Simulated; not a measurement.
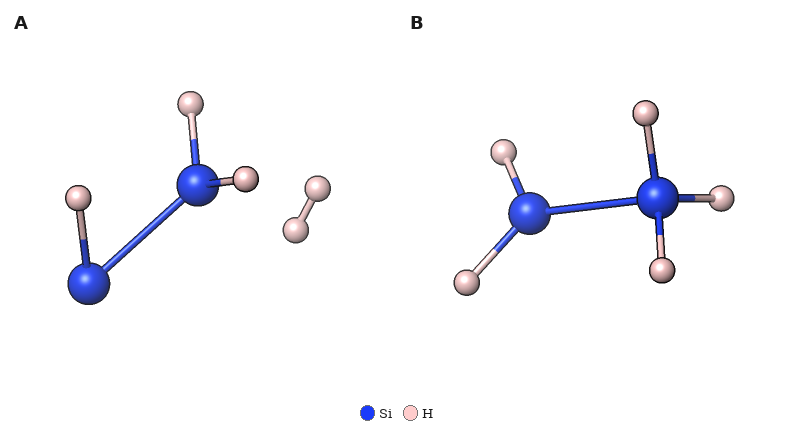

2 stationary structures of one formula. Charge +1, singlet. Geometries: PBE0-D4/def2-TZVP. Electronic energies: PBE0-D4/def2-TZVPP, without zero-point energy. No frequency run is at hand to confirm each as a minimum. Each is one conformer, not always the lowest.

Rank them by energy, lowest first.

Answer. B is lowest (Cs); A lies 1.632 eV above it (Cs).

Of two timed runs behind this (PBE0-D4/def2-TZVPP; inputs of 7 atoms), the shorter needed 1.2 s of wall time and the longer 1.3 s, on 2 threads of Arm Neoverse V2. The hosts were shared, and the program was a development build.
